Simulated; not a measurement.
**ZrTa2C2: properties of a relaxed candidate**

The task, for ZrTa2C2: compute bands, density of states and charges, tighten the relaxation, test it by its phonons and get its elastic tensor.

Computed with an electronic-structure code (DFT PBE, scalar-relativistic, plane waves, PAW, unless a step's input says otherwise).

1 further run of the same task is left out (set aside as unsound or not needed). Runs told in other sessions of the task aren't counted.

### 1 Starting point

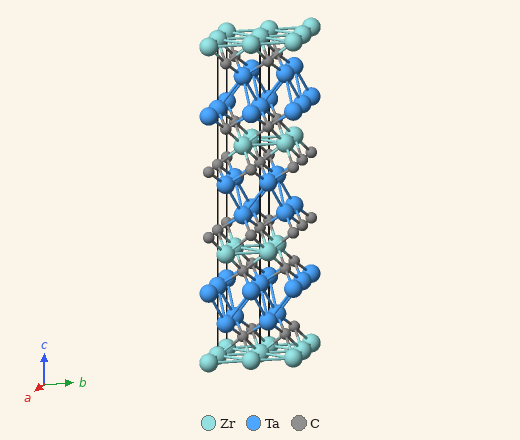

Start, viewed slightly off an axis; zirconium light teal, tantalum blue, carbon grey. 2×2×1 cells are drawn. Atoms on the faces are drawn again on the opposite ones. The cell drawn here is the conventional one.

Coordinates:

```cif
data_structure
_symmetry_space_group_name_H-M 'P 1'
_symmetry_Int_Tables_number 1
_cell_length_a 7.8914
_cell_length_b 7.8914
_cell_length_c 7.8914
_cell_angle_alpha 23.378
_cell_angle_beta 23.378
_cell_angle_gamma 23.378
_cell_volume 67.94
loop_
_atom_site_label
_atom_site_type_symbol
_atom_site_fract_x
_atom_site_fract_y
_atom_site_fract_z
_atom_site_occupancy
Zr1 Zr 0.00000 0.00000 0.00000 1
Ta1 Ta 0.78024 0.78024 0.78024 1
Ta2 Ta 0.21976 0.21976 0.21976 1
C1 C 0.60354 0.60354 0.60354 1
C2 C 0.39646 0.39646 0.39646 1
```

The cell was relaxed beforehand at this level, from a generated guess; it needn't be the stable form of this composition. At a tolerance of 0.05 Å it has space group R-3m (No. 166); it has 13.59 Å³/atom, an uncorrected energy of -0.73 eV/atom over the elements.

### 2 Electronic structure at the relaxed geometry

Input file input.yaml:

```yaml
crystal:
  lattice:
    - [1.5988174141, 0.9230776644, 7.6724260223]
    - [-1.5988174141, 0.9230776644, 7.6724260223]
    - [0.0, -1.8461553288, 7.6724260223]
  atoms:
    - { symbol: Zr, position: [0.0, 0.0, 0.0] }
    - { symbol: Ta, position: [0.7802412396, 0.7802412396, 0.7802412396] }
    - { symbol: Ta, position: [0.2197587604, 0.2197587604, 0.2197587604] }
    - { symbol: C, position: [0.6035423947, 0.6035423947, 0.6035423947] }
    - { symbol: C, position: [0.3964576053, 0.3964576053, 0.3964576053] }
basis:
  ecutwfc: 420
kpoints:
  mp_grid: { grid: [12, 12, 12] }
  band_path:
    path:
      - [[0.0, 0.0, 0.0], [0.5, 0.5, 0.5], [0.8236835, 0.1763165, 0.5]]
      - [[0.5, -0.1763165, 0.1763165], [0.5, 0.0, 0.0], [0.0, 0.0, 0.0], [0.33815825, -0.33815825, 0.0]]
      - [[0.66184175, 0.0, 0.33815825], [0.5, 0.0, 0.5], [0.0, 0.0, 0.0]]
    npoints: 14
hamiltonian:
  xc: pbe
scf:
  occupations: { method: gaussian, width: 0.1 }
  n_extra_bands: 12
output:
  forces: true
  stress: true
  eigenvalues: true
  populations: true
  dos: { projected: true, de: 0.02, nscf_kmesh: { grid: [15, 15, 15] } }
  bader: true
  write_density: true
  write_potential: true
  elf: true
  volumetric_format: npy
```

Command:

```bash
$ dft run input.yaml --threads 1 --pin off --max-ram 3072MiB --backend cpu --events-out ev --progress --plain --runs-dir out
```

Log:

```text
Warning: RAYON_NUM_THREADS=1 ignored (pool sized by the plan → 1); use --threads N
basis.fft_grid_basis auto: the FFT boxes are laid along the combinations [[1, -1, 0], [0, 1, 0], [0, -1, 1]] of the cell's own vectors, 3.198, 7.891 and 3.198 Å long. The dense box has 24×54×24 points. Along the cell's own vectors, as sized, it would have 54×54×54, 5.06 times as many. Of the 12 symmetry operations that the crystal satisfies within crystal.symmetry.tolerance (time reversal apart; of a slab, those that keep its plane) the dense box along the cell's own vectors carries 12, and the one as laid loses 8 of those. basis.fft_grid_basis: typed keeps the cell's own vectors: state it where this run's energies or levels are differenced outside the engine with another run's, or held beside a run that keeps those vectors. Those combinations have planes normal to reciprocal vector 3, as the cell's own vectors have. Each planar average written beside output.write_density, output.write_potential has a row for each plane of the box: 24. The volumetric files lie along those combinations, not along the cell's own vectors: a cube or XSF file states them, and fields.json those of NumPy files.
scf.n_extra_bands = 12 over 23 filled bands (N_el = 46.0): the run solves 35 bands
Engine: dft, aarch64-unknown-linux-gnu
Pseudopotentials: kind: paw
Pseudopotential: Zr, paw, valence charge 12, recommended cutoff 420 eV (normal), Zr.paw
Pseudopotential: Ta, paw, valence charge 13, recommended cutoff 420 eV (normal), Ta.paw
Pseudopotential: C, paw, valence charge 4, recommended cutoff 420 eV (normal), C.paw
Functional definition: PBE
  parameter kappa = 0.804
  parameter beta = 0.06672455060314922
  exchange = pbe_x(kappa = kappa, mu = beta*pi^2/3)
  correlation = pbe_c(beta = beta)
Crystal: 5 atoms, lattice volume = 67.939 Å³
Basis set: ecut = 420 eV, 1321 PW (Γ), FFT grids on a1−a2, a2, −a2+a3, exchange–correlation on 48×108×48 points (8 copies of the dense FFT grid, shifted against one another)
Bands: 35, of which v1, the nominal top of the filled ones, is band 23 counted from 1 (22 counted from 0)
Symmetry: 12 space group operations
Space group: R-3m (ITA 166), of the structure as read, at distance tolerance 4.1e-5 Å
k-points: 189 of 1728
Non-local potential: Zr, projectors of the file, l = 0: 3, l = 1: 2, l = 2: 2, l = 3: 2
Non-local potential: Ta, projectors of the file, l = 0: 3, l = 1: 2, l = 2: 2, l = 3: 1
Non-local potential: C, projectors of the file, l = 0: 2, l = 1: 2, l = 2: 1
PAW form: soft (Blöchl's): semilocal exchange-correlation on the pseudo side does not see the compensation charge
PAW one-centre angular grid: Zr, 590 points (default); XC on 64 Gauss nodes
PAW one-centre angular grid: Ta, 590 points (default); XC on 64 Gauss nodes
PAW one-centre angular grid: C, 110 points (default); XC on 64 Gauss nodes
Initial density: superposition of atomic densities (neutral atoms: chi_scale 0, normalization atom), corrected by the library's trained network
Initial wavefunctions: pseudopotential atomic-orbital guess
Functional: x = pbe(κ = 0.804, μ = 0.2195149727645171), c = pbe(β = 0.06672455060314922)
SCF iter   1: F=—  HF=-24553.872186 eV  |F-HF|=—  |Δ(HF+E_count)|=         —  Δρ=6.32e-3  dr2=3.83e-2  ethr=1.77e-3  ⟨swp⟩=5.2  Hψ=27813  notcnv=0  defer=233
preconditioner: auto → Kerker (q_TF=auto, 2.557 Å⁻¹)  [metal: Δε(μ)=0.020 eV  Ē_g=8.762 eV  σ=0.100 eV  W_gap=0.11  n_scr=24 (ndim 8)  ℏωp=21.1 eV  f_vac=0.000  D(μ)=1.18/eV (n_scr^D=4)]
SCF iter   2: F=—  HF=-24553.866316 eV  |F-HF|=—  |Δ(HF+E_count)|=   5.87e-3  Δρ=3.57e-3  dr2=1.08e-2  ethr=8.33e-5  ⟨swp⟩=1.0  Hψ=8127  notcnv=0  defer=303
SCF iter   3: F=—  HF=-24553.863903 eV  |F-HF|=—  |Δ(HF+E_count)|=   2.41e-3  Δρ=7.91e-4  dr2=1.13e-3  ethr=2.35e-5  ⟨swp⟩=2.0  Hψ=7050  notcnv=0  defer=303
SCF iter   4: F=—  HF=-24553.863707 eV  |F-HF|=—  |Δ(HF+E_count)|=   1.95e-4  Δρ=1.05e-4  dr2=1.67e-5  ethr=2.46e-6  ⟨swp⟩=2.1  Hψ=6958  notcnv=0  defer=303
SCF iter   5: F=—  HF=-24553.863690 eV  |F-HF|=—  |Δ(HF+E_count)|=   1.74e-5  Δρ=2.61e-5  dr2=1.51e-6  ethr=3.63e-8  ⟨swp⟩=2.1  Hψ=7877  notcnv=0  defer=303
SCF iter   6: F=-24553.863690 eV  HF=-24553.863690 eV  |F-HF|=2.16e-8  |Δ(HF+E_count)|=   1.56e-7  Δρ=6.73e-6  dr2=4.49e-8  ethr=2.17e-10  ⟨swp⟩=11.7  Hψ=43330  notcnv=0
SCF 1 converged in 6 iterations: F = -24553.863690 eV  dr2 = 4.49e-8
NSCF: frozen V_eff on 101 k-points
NSCF: frozen V_eff on 344 k-points
SCF converged after 6 iterations
Free energy (F): -24553.863690 eV
Harris-Foulkes:  -24553.863690 eV  (|F-HF|=2.16e-8)
Internal energy: -24553.857843 eV  (E = F + TS)
E sigma→0 (E₀):  -24553.860767 eV
Entropy (-TS):   -0.005846 eV (-1.169 meV/atom)
Fermi energy:    17.145199 eV
--- Per-component energies (eV) ---
  E_band       = -253.784810
  E_kinetic    = 1243.170739
  E_local      = -1805.060417  (includes V_loc(G=0)·N_el)
  E_nonlocal   = 159.073475
  E_hartree    = 594.363384
  E_xc         = -697.458107
  E_vxc        = -721.839655  (∫ρ·V_xc dr)
  E_paw        = -19944.131242  (= ΣΔE_a)
  E_vpaw       = -317.855665  (= ΣTr[D̂ρ^β])
  E_aug_tail   = 0.000295  (compensation charges beyond the density's cutoff)
  E_ewald      = -4103.815969
  E_smearing   = -0.005846  (= −TS)
  E_closure    = -0.000000  (closes the sum)
  Σ components = -24553.863690   (vs F -24553.863690, Δ=0.00e0)
--- Forces (eV/Å), atoms counted from 1 ---
  atom   1  Zr     0.00000000     0.00000000     0.00000000
  atom   2  Ta     0.00000000     0.00000000     0.00543665
  atom   3  Ta     0.00000000    -0.00000000    -0.00543665
  atom   4  C      0.00000000     0.00000000     0.00135248
  atom   5  C      0.00000000    -0.00000000    -0.00135248
  max |Σ_I F_I| component: 1.85e-17 eV/Å
--- Stress (GPa, compression-positive) ---
        0.000123       0.000000       0.000000
        0.000000       0.000123      -0.000000
        0.000000      -0.000000      -0.014957
  P = ⅓ Tr σ = -0.0049 GPa (-0.049 kbar)
--- Band table (eV; the first three rows and the last of 189) ---
  k-point 0: bands = ["-50.7855", "-50.7554", "-31.3444", "-17.4746", "-17.1339", "-17.1339", "-17.1263", "-17.0739", "-17.0739", "-9.6201", "-9.0464", "-9.0464", "4.7018", "6.1344", "10.4375", "12.8982", "13.5087", "13.5087", "14.5688", "14.5688", "14.9848", "17.2594", "17.7831", "17.7831", "18.3833", "18.3833", "18.6477", "18.6477", "19.3322", "20.8472", "20.8472", "21.4423", "22.8027", "23.3384", "23.3384"]
  k-point 1: bands = ["-50.7834", "-50.7543", "-31.3372", "-17.4660", "-17.1875", "-17.1425", "-17.1070", "-17.0997", "-17.0794", "-9.6077", "-9.1099", "-9.0598", "4.8407", "6.1639", "10.6297", "12.7697", "13.5887", "13.6023", "13.9456", "14.5461", "15.2188", "17.1698", "17.4881", "17.6983", "17.7903", "18.1099", "18.9973", "19.3000", "20.3847", "20.5508", "20.8942", "21.5111", "22.9055", "22.9146", "23.2825"]
  k-point 2: bands = ["-50.7777", "-50.7511", "-31.3177", "-17.4435", "-17.2779", "-17.1836", "-17.1656", "-17.0947", "-17.0937", "-9.5735", "-9.2799", "-9.0964", "5.2243", "6.2243", "11.1525", "12.6151", "13.0236", "13.6992", "13.7870", "14.4399", "15.2282", "16.2255", "16.9212", "17.7439", "18.0827", "18.5380", "19.3515", "20.0078", "20.2321", "21.0279", "21.4036", "21.8614", "22.4249", "22.6749", "23.8684"]
  k-point 188: bands = ["-50.7855", "-50.7555", "-31.3444", "-17.4824", "-17.1340", "-17.1340", "-17.1176", "-17.0740", "-17.0740", "-9.6228", "-9.0464", "-9.0464", "4.9727", "5.7419", "10.8366", "12.3827", "13.6536", "13.6536", "14.3354", "14.3354", "15.7510", "16.4924", "17.2501", "17.2501", "19.0782", "19.0782", "19.7262", "19.7262", "20.3155", "20.3155", "20.3609", "20.3904", "21.5071", "21.5071", "23.4205"]
--- Löwdin populations: 5 sites ---
  site symbol       q [e]
     0     Zr     11.3935
     1     Ta     12.4361
     2     Ta     12.4361
     3      C      4.7475
     4      C      4.7475
  spilling = 0.005199 (of n_electrons = 46.000000)
--- Bader charges: 5 sites ---
  site symbol  charge [e]  shift [e]
     0     Zr      1.7711     0.0013
     1     Ta      1.0275     0.0017
     2     Ta      1.0275     0.0017
     3      C     -1.9131     0.0023
     4      C     -1.9131     0.0023
  estimated error of the sums over rays = 7.3e-4 e
```

Run time: 84 s. Hardware: 1 thread of Arm Neoverse V2, shared host; peak memory 0.74 GiB.

Per atom:

```csv
atom,Löwdin electrons,Bader charge (e),Bader volume (Å³)
Zr1,11.39,+1.77,11.7
Ta2,12.44,+1.03,15.8
Ta3,12.44,+1.03,15.8
C4,4.75,-1.91,12.3
C5,4.75,-1.91,12.3
```

The Löwdin counts miss 0.24 of the 46 electrons, which the atomic orbitals do not span, so they are no charges.

bands.tsv at the labelled points (eV, zero at the Fermi level; the bands nearest the Fermi level):

```tsv
point	band 20	band 21	band 22	band 23	band 24	band 25	band 26	band 27
Γ	-2.58	-2.16	0.11	0.64	0.64	1.24	1.24	1.50
T	-2.81	-1.39	-0.65	0.10	0.10	1.93	1.93	2.58
H2	-3.23	-1.74	-1.47	-1.33	1.71	2.02	2.62	3.08
H0	-3.23	-1.74	-1.47	-1.33	1.71	2.02	2.62	3.08
L	-2.42	-2.30	-1.46	-0.75	0.45	2.15	3.58	3.71
Γ	-2.58	-2.16	0.11	0.64	0.64	1.24	1.24	1.50
S0	-3.25	-1.72	-1.44	-1.35	1.66	2.12	2.67	2.77
S2	-3.25	-1.72	-1.44	-1.35	1.66	2.12	2.67	2.77
F	-2.92	-2.70	-1.62	-0.67	1.29	2.48	2.94	3.87
Γ	-2.58	-2.16	0.11	0.64	0.64	1.24	1.24	1.50
```

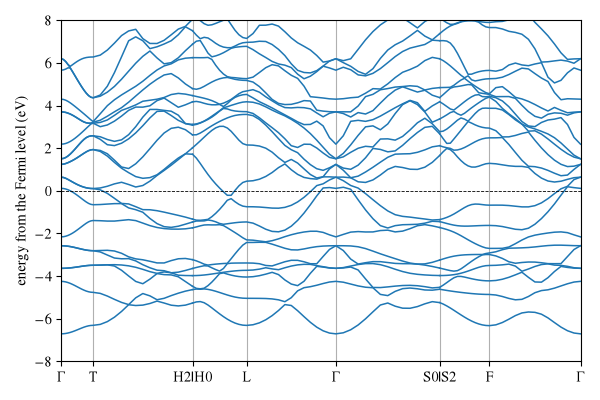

Bands along the path. Deeper bands lie below the window drawn.

States per cell in windows of 1 eV, from dos.tsv and pdos.tsv (zero at the Fermi level):

```csv
from,to,total,Zr 4d,Ta 5d,C 2p
-6,-5,1.95,0.23,0.48,0.81
-5,-4,2.91,0.36,0.77,1.37
-4,-3,5.66,0.80,1.67,2.92
-3,-2,1.66,0.29,0.68,0.62
-2,-1,3.48,0.55,2.12,0.36
-1,0,1.85,0.29,1.09,0.22
0,1,1.86,0.31,1.18,0.30
1,2,2.21,0.40,1.46,0.25
2,3,2.93,0.69,1.72,0.36
3,4,4.46,1.43,2.28,0.52
4,5,4.22,1.30,2.08,0.53
```

The solved bands begin to run out at 5.8 eV, so nothing above is shown.

Below -6 eV lie 28 or so more states.

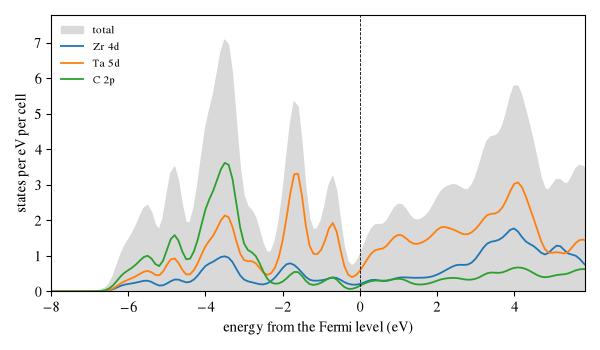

Total and projected density of states, smoothed over about 0.40 eV.

Axes a, b and c in the maps are those of this run's conventional cell (a, b, c = 3.198, 3.198, 23.017 Å).

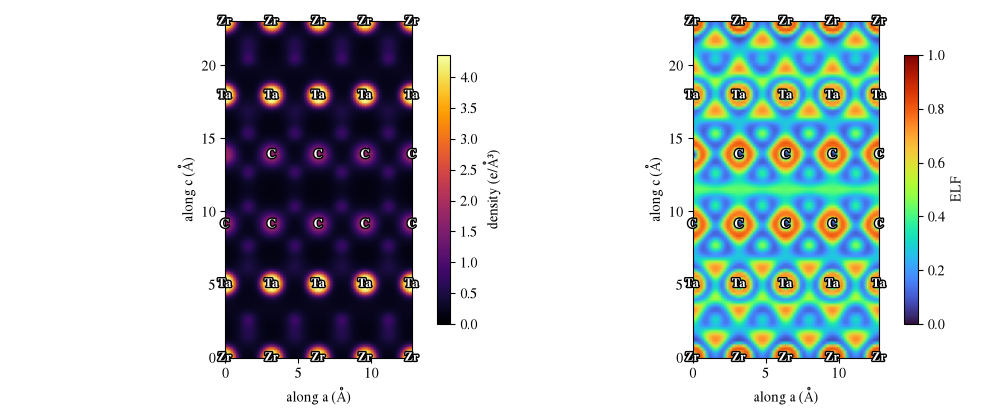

Density (left) and ELF (right) in a lattice plane of the grid's cell (edges 3.20 and 23.02 Å, at 0.000 of the third edge), which holds Zr and Ta and C. Only atoms in the plane are labelled. Both are smooth fields of the valence electrons: close to the nuclei they are not physical.

The highest ELF values outside the cores: 0.81 in the shell around C, 0.7 Å from C; 0.81 beside C, off the lines to its neighbours, 0.8 Å from C; 0.73 between the atoms, 1.9 Å from Ta.

[end of part 1 of 4]
